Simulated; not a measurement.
**Two runs on As5O6**

System: As5O6, charge +1, multiplicity 5.
Method of run 1: UKS PBE-D4/def2-SVP.

The geometry: PBE-D4/def2-SVP start. Text and figures count atoms from 1; the logs count them from 0 in places.

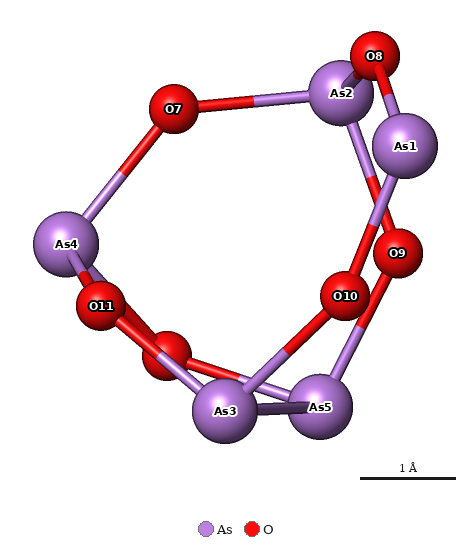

The input geometry (ball-and-stick view, seen at a tilt; atoms are numbered from 1 in the order of the input).

The input, run 1:
```yaml
crystal:
  periodic: [false, false, false]
  atoms:
    - {symbol: As, position_ang: [-1.954293, -1.236681, 1.631343]}
    - {symbol: As, position_ang: [-1.096897, 1.742172, 0.298059]}
    - {symbol: As, position_ang: [1.159334, -1.874344, 0.129164]}
    - {symbol: As, position_ang: [0.583523, 0.338957, -2.200885]}
    - {symbol: As, position_ang: [1.999972, 0.579512, 0.659599]}
    - {symbol: O, position_ang: [1.908488, 0.945339, -1.111691]}
    - {symbol: O, position_ang: [-0.831192, 1.133736, -1.354752]}
    - {symbol: O, position_ang: [-2.229780, 0.302973, 0.904685]}
    - {symbol: O, position_ang: [0.345358, 1.157417, 1.207510]}
    - {symbol: O, position_ang: [-0.355151, -1.766032, 1.265955]}
    - {symbol: O, position_ang: [0.470649, -1.323050, -1.429006]}
basis:
  gaussian: {orbitals: def2-SVP}
total_charge: 1
magnetization: {spin_polarized: true, initial_magnetization: 4}
hamiltonian: {xc: pbe, dispersion: d4}
scf: {lower_state_search: "off"}
output: {orbitals: {seedname: orbitals}}
relax: {f_tol: 0.03, max_steps: 70}
```

Launched with:
```bash
dft run in.yaml --threads 4 --pin off --events-out ev --progress --plain --max-ram 6963MiB
```

Hardware: 4 threads of Arm Neoverse V2, 23 GiB of memory available, shared host.

Output, shortened to warnings, some set-up lines, iterations and results (run 1):
```
[...]
mean field evaluation 1: about -316330.1149 eV, gradient 1.1e2 eV
mean field evaluation 2: about -315893.1634 eV, gradient 2.9e2 eV
mean field evaluation 4: about -316318.3742 eV, gradient 9.7e1 eV
mean field evaluation 8: about -316374.8717 eV, gradient 1.6e1 eV
mean field evaluation 16: about -316376.5256 eV, gradient 6.5e-2 eV
[... 19 lines ...]
relax step  16: F+E_penalty+E_count = -316379.05440721 eV  Δ(F+E_penalty+E_count) = -1.374e-2 eV  max|allowed force component| = 1.104e-1 eV/Å  Δτ_max = 0.0992 Å  (30 SCF …
mean field evaluation 160: about -316378.2437 eV, gradient 1.4e-1 eV
relax step  17: F+E_penalty+E_count = -316379.05724448 eV  Δ(F+E_penalty+E_count) = -2.837e-3 eV  max|allowed force component| = 8.154e-2 eV/Å  Δτ_max = 0.0375 Å  (25 SCF …
relax step  18: F+E_penalty+E_count = -316379.05852403 eV  Δ(F+E_penalty+E_count) = -1.280e-3 eV  max|allowed force component| = 5.295e-2 eV/Å  Δτ_max = 0.0173 Å  (26 SCF …
relax step  19: F+E_penalty+E_count = -316379.05938449 eV  Δ(F+E_penalty+E_count) = -8.605e-4 eV  max|allowed force component| = 2.776e-2 eV/Å  Δτ_max = 0.0252 Å  (25 SCF …
Total energy: -316379.05942892 eV, -11626.7159845840 hartree
Atom 0 at    -1.699312    -1.238118     1.722507 Å, force     0.003522     0.016050    -0.013174 eV/Å
Atom 1 at    -1.283064     1.674157     0.270777 Å, force    -0.018066     0.001844     0.003832 eV/Å
Atom 2 at     0.404288    -2.614336    -0.476310 Å, force    -0.003581    -0.000093     0.007374 eV/Å
Atom 3 at     0.775480     0.295097    -2.003599 Å, force    -0.004617    -0.006755    -0.023472 eV/Å
Atom 4 at     1.878982     1.060028     1.015023 Å, force    -0.015584     0.006288    -0.008885 eV/Å
Atom 5 at     1.989988     0.833532    -0.800810 Å, force     0.004753    -0.007730     0.027756 eV/Å
Atom 6 at    -0.769208     0.495941    -1.026228 Å, force    -0.004469     0.001524     0.004549 eV/Å
Atom 7 at    -2.183588     0.460991     1.209050 Å, force     0.009982    -0.019688     0.001560 eV/Å
Atom 8 at     0.251400     1.902308     1.162354 Å, force     0.025082    -0.000039     0.003035 eV/Å
Atom 9 at    -0.106663    -1.386766     0.806076 Å, force    -0.001552     0.003930     0.004927 eV/Å
Atom 10 at     0.741708    -1.482837    -1.878859 Å, force     0.004530     0.004670    -0.007501 eV/Å
Dipole moment:    -0.053556    -0.150722     0.039740 e Å
Checks for a lower state left out: stability, starts, cluster_reference, orbital_swaps, neighbouring_geometries, increment
```

Run 2 used a changed input.

The two runs side by side:

```tsv
quantity	run 1	run 2
outcome	converged	converged
total energy (hartree)	−11626.715985	−11626.820464
HOMO (eV)	−8.78	−8.86
LUMO (eV)	−10.73	−9.58
⟨S²⟩	6.007	2.004
largest force (eV/Å)	0.029	0.013
basis functions	244	244
wall time (shared host)	2.6 min	2.1 min
```

What was changed in the input?

The change (lines with − go, lines with + come):
```diff
-magnetization: {spin_polarized: true, initial_magnetization: 4}
+magnetization: {spin_polarized: true, initial_magnetization: 2}
```

With the same method and basis, run 2 lies 65.6 kcal/mol lower. The HOMO goes from −8.78 to −8.86 eV. The LUMO goes from −10.73 to −9.58 eV. Where the LUMO lies below the HOMO, the two belong to different spins, or the levels aren't filled from the bottom.

Output, shortened to warnings, some set-up lines, iterations and results (run 2):
```
[...]
mean field evaluation 1: about -316332.3612 eV, gradient 1.1e2 eV
mean field evaluation 2: about -315795.4501 eV, gradient 3.1e2 eV
mean field evaluation 4: about -316358.9001 eV, gradient 6.0e1 eV
mean field evaluation 8: about -316379.9714 eV, gradient 7.2e0 eV
mean field evaluation 16: about -316380.1547 eV, gradient 7.3e-2 eV
[... 15 lines ...]
relax step  13: F+E_penalty+E_count = -316381.89782942 eV  Δ(F+E_penalty+E_count) = -9.415e-3 eV  max|allowed force component| = 2.478e-1 eV/Å  Δτ_max = 0.0961 Å  (24 SCF …
mean field evaluation 128: about -316381.2512 eV, gradient 1.5e0 eV
relax step  14: F+E_penalty+E_count = -316381.89925545 eV  Δ(F+E_penalty+E_count) = -1.426e-3 eV  max|allowed force component| = 1.347e-1 eV/Å  Δτ_max = 0.0293 Å  (23 SCF …
relax step  15: F+E_penalty+E_count = -316381.90159505 eV  Δ(F+E_penalty+E_count) = -2.340e-3 eV  max|allowed force component| = 7.227e-2 eV/Å  Δτ_max = 0.0483 Å  (23 SCF …
relax step  16: F+E_penalty+E_count = -316381.90241171 eV  Δ(F+E_penalty+E_count) = -8.167e-4 eV  max|allowed force component| = 1.228e-2 eV/Å  Δτ_max = 0.0089 Å  (23 SCF …
Total energy: -316381.90245580 eV, -11626.8204638948 hartree
Atom 0 at    -2.138591    -1.359924     0.967393 Å, force    -0.008934     0.003150     0.000070 eV/Å
Atom 1 at    -1.139132     1.755272     0.407983 Å, force    -0.012285    -0.001812     0.004038 eV/Å
Atom 2 at     1.101112    -1.873744     0.269617 Å, force    -0.001614    -0.004628     0.011761 eV/Å
Atom 3 at     0.470651     0.240585    -2.149911 Å, force     0.000690    -0.000146    -0.010349 eV/Å
Atom 4 at     2.054820     0.744881     0.582036 Å, force     0.005711     0.000333     0.003196 eV/Å
Atom 5 at     1.891801     0.932787    -1.186538 Å, force     0.000348     0.001186     0.001355 eV/Å
Atom 6 at    -0.879688     0.956312    -1.212754 Å, force    -0.001222     0.000692    -0.000914 eV/Å
Atom 7 at    -2.049225     0.436024     1.203877 Å, force     0.005607     0.002822    -0.002288 eV/Å
Atom 8 at     0.523168     1.365921     1.191592 Å, force     0.002709    -0.000641     0.002170 eV/Å
Atom 9 at    -0.338671    -1.768625     1.275750 Å, force     0.011033    -0.001022    -0.001299 eV/Å
Atom 10 at     0.503767    -1.429490    -1.349066 Å, force    -0.002044     0.000065    -0.007740 eV/Å
Dipole moment:     0.292270    -0.091006    -0.095064 e Å
Checks for a lower state left out: stability, starts, cluster_reference, orbital_swaps, neighbouring_geometries, increment
```
